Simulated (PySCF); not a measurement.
**C4H6 (2-butyne): MP2/STO-3G**

What is the vertical ionisation energy of C4H6 (2-butyne) at MP2/STO-3G? The job is set up through a Python script.

Program for the calculation: PySCF 2.14.0.

### Step 1. The molecule

C4H6: 10 atoms, total charge 0, spin state singlet. As SMILES, `CC#CC`. Geometry: relaxed at PBE0-D4/def2-TZVP.

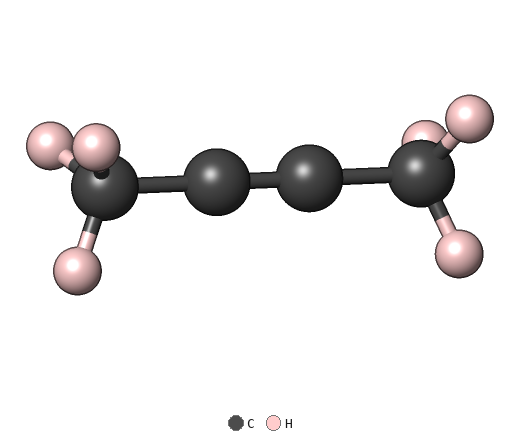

Viewed from a chosen angle; carbon dark grey, hydrogen pink.

### Step 2. A single-point energy at MP2/STO-3G

calc.py reads:

```python
from pyscf import gto, scf, mp

mol = gto.Mole()
mol.atom = '''
C   -0.988400   1.211300  -1.318100
C   -0.283900   0.351000  -0.385600
C    0.299800  -0.361500   0.386500
C    1.005100  -1.221500   1.318700
H   -1.555600   0.623200  -2.044200
H   -1.691300   1.865400  -0.795800
H   -0.291300   1.844700  -1.872600
H    2.083000  -1.195200   1.139600
H    0.830200  -0.909200   2.351500
H    0.675500  -2.259300   1.223000
'''
mol.basis = 'sto-3g'
mol.spin = 0
mol.max_memory = 1860
mol.verbose = 3
mol.charge = 0
mol.build()

myscf = scf.RHF(mol)
myscf.conv_tol = 1e-10
myscf.kernel()
if not myscf.converged:
    myscf = myscf.newton().run(myscf.mo_coeff, myscf.mo_occ)

pt = mp.MP2(myscf, frozen=4).run()
e_final = pt.e_tot
print('E = %.10f Eh' % e_final)
```

Run with:

```bash
$ OMP_NUM_THREADS=1 python calc.py
```

Standard output:

```text
converged SCF energy = -153.036367750247
E(RMP2) = -153.283121032506  E_corr = -0.246753282258571
E(SCS-RMP2) = -153.294829192687  E_corr = -0.258461442439786
E = -153.2831210325 Eh
```

Wall time 0.91 s (1 thread of Arm Neoverse V1, shared host); peak memory 0.12 GiB.

### Step 3. The doublet cation, same level

job.py reads:

```python
from pyscf import gto, mp

mol = gto.Mole()
mol.atom = '''
C       -0.988400       1.211300      -1.318100
C       -0.283900       0.351000      -0.385600
C        0.299800      -0.361500       0.386500
C        1.005100      -1.221500       1.318700
H       -1.555600       0.623200      -2.044200
H       -1.691300       1.865400      -0.795800
H       -0.291300       1.844700      -1.872600
H        2.083000      -1.195200       1.139600
H        0.830200      -0.909200       2.351500
H        0.675500      -2.259300       1.223000
'''
mol.max_memory = 1860
mol.charge = 1
mol.spin = 1
mol.basis = 'sto-3g'
mol.verbose = 3
mol.build()

mf = mol.UHF()
mf.conv_tol = 1e-10
mf.kernel()
if not mf.converged:
    mf = mf.newton().run(mf.mo_coeff, mf.mo_occ)

pt = mp.MP2(mf, frozen=4).run()
energy = pt.e_tot
print('Final energy', energy)
```

Run with:

```bash
$ OMP_NUM_THREADS=1 python job.py
```

Standard output:

```text
converged SCF energy = -152.769505177779  <S^2> = 0.75328084  2S+1 = 2.0032782
E(UMP2) = -152.975844340868  E_corr = -0.206339163089067
E(SCS-UMP2) = -152.986460851142  E_corr = -0.21695567336271
Final energy -152.9758443408679
```

Run time: 0.93 s. Hardware: 1 thread of Arm Neoverse V1, shared host; peak memory 0.12 GiB.

### Step 4. Summary of results

At MP2/STO-3G, 4 core orbitals frozen:

| quantity | value |
| --- | --- |
| singlet C4H6: total energy | -153.28312 Eh |
| singlet C4H6: dipole moment (Hartree–Fock density) | 0.00 D |
| singlet C4H6: HOMO energy (Hartree–Fock orbitals) | -8.24 eV |
| singlet C4H6: LUMO energy (Hartree–Fock orbitals) | 10.75 eV |
| singlet C4H6: HOMO–LUMO gap (Hartree–Fock orbitals) | 18.99 eV |
| singlet C4H6: correlation energy (4 core orbitals frozen) | -246.8 mEh |
| doublet cation: total energy | -152.97584 Eh |
| doublet cation: HOMO energy (Hartree–Fock orbitals) (highest over α and β) | -17.22 eV |
| doublet cation: LUMO energy (Hartree–Fock orbitals) (lowest over α and β) | -6.23 eV |
| doublet cation: correlation energy (4 core orbitals frozen) | -206.3 mEh |
| doublet cation: ⟨S²⟩ of the reference determinant | 0.753 |
| vertical ionisation energy (to the doublet cation) | 8.361 eV |

Removing an electron at fixed nuclei costs 8.36 eV (807 kJ/mol). In a minimal basis such a difference can be off by several eV, whatever the method. Mulliken charges (doublet cation) of the mean-field density run from -0.20 on C1 to +0.21 on C2; they depend strongly on the basis.
